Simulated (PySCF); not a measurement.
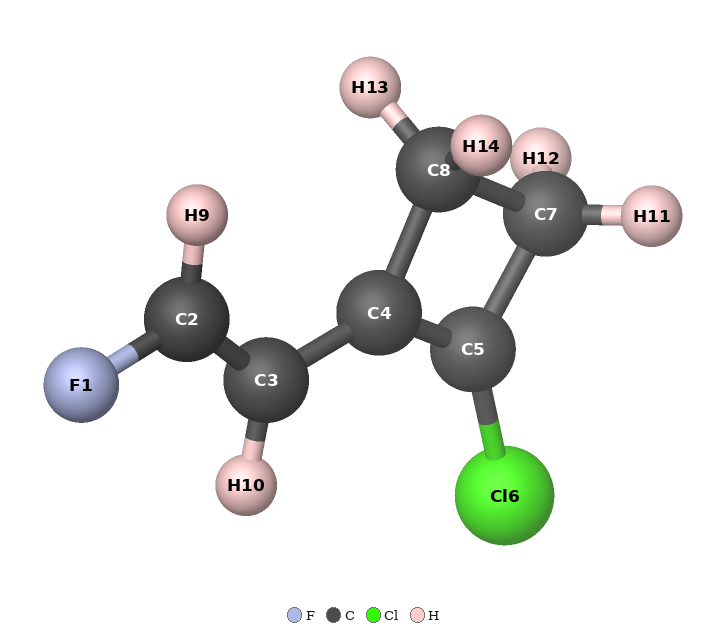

The computed structure is the end point of a GFN2-xTB optimisation. No frequency run is at hand to confirm it as a minimum. Properties computed with B3LYP/pcJ-1 indirect spin-spin coupling, non-relativistic, gas phase (PySCF 2.14.0). Isotopes: 13C, 19F, 1H.

Give the spin–spin coupling constants of these pairs, with the number of bonds between them: F1/C2, F1/H9, F1/C3, F1/H10, F1/C4.

```json
{"pair": "F1, C2", "bonds apart": "1", "J (Hz)": "−342.0"}
{"pair": "F1, H9", "bonds apart": "2", "J (Hz)": "86.4"}
{"pair": "F1, C3", "bonds apart": "2", "J (Hz)": "15.7"}
{"pair": "F1, H10", "bonds apart": "3", "J (Hz)": "16.3"}
{"pair": "F1, C4", "bonds apart": "3", "J (Hz)": "4.2"}
```

Density functionals are unreliable for couplings to fluorine, so those rows may be far off.

Run time: the B3LYP/pcJ-1 indirect spin-spin coupling run behind this (14 atoms in its input) needed 2.1 min (wall time) on one thread of Arm Neoverse N1, with a peak memory of 1.1 GiB. The host was shared, so the time is rough.
